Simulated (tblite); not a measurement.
**Relaxed scan of C$_{6}$H$_{11}$NS**

The run: relaxed scan of C$_{6}$H$_{11}$NS. Method and program: GFN2-xTB relaxed scan under a harmonic restraint, gas phase (tblite 0.8.0).

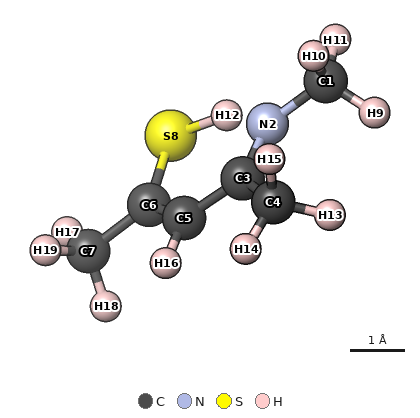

Fig. 1: The input geometry (ball-and-stick view, seen at a tilt; atoms are numbered from 1 in the order of the input).

## Key numbers

| quantity | value |
| --- | --- |
| outcome | converged |
| hardware | 1 CPU thread, shared host |
| wall time | 1.1 s |
| peak memory | 0.19 GiB |

## Input file
```
{"job": {"xc": "GFN2-xTB", "basis": "xTB", "coordinate": [["d", [11, 1], 1], ["d", [11, 7], -1]], "kind": "drive"}, "charge": 0, "multiplicity": 1}
C      2.410920     1.153861     0.478356
N      1.028107     0.808038     0.358211
C      0.606731    -0.288763    -0.175616
C      1.548758    -1.320650    -0.730390
C     -0.796174    -0.550415    -0.248992
C     -1.800313     0.254482     0.197827
C     -3.233884    -0.154040     0.054868
S     -1.533565     1.779130     0.953931
H      2.902153     1.206354    -0.498456
H      2.955695     0.428148     1.090537
H      2.467899     2.131913     0.954897
H     -0.113803     1.573230     0.789965
H      2.163395    -0.880605    -1.516483
H      1.012298    -2.172327    -1.138920
H      2.222185    -1.670380     0.052997
H     -1.086604    -1.486323    -0.707785
H     -3.884559     0.610752     0.472012
H     -3.485902    -0.298621    -0.995880
H     -3.416864    -1.094332     0.575276
```

The first line tells a small driver script what to run in tblite; the rest is the geometry in Å.

Launch command:
```bash
OMP_NUM_THREADS=1 python <driver script> task.json out
```

## Log
```
point  coordinate     E/eV
  0      0.117     -669.32365
  1      0.238     -669.31327
  2      0.356     -669.29264
  3      0.477     -669.26454
  4      0.596     -669.22544
  5      0.718     -669.18022
  6      0.839     -669.12823
  7      0.962     -669.07448
```

Hardware used: one thread of Arm Neoverse V1. The machine was shared with other jobs.
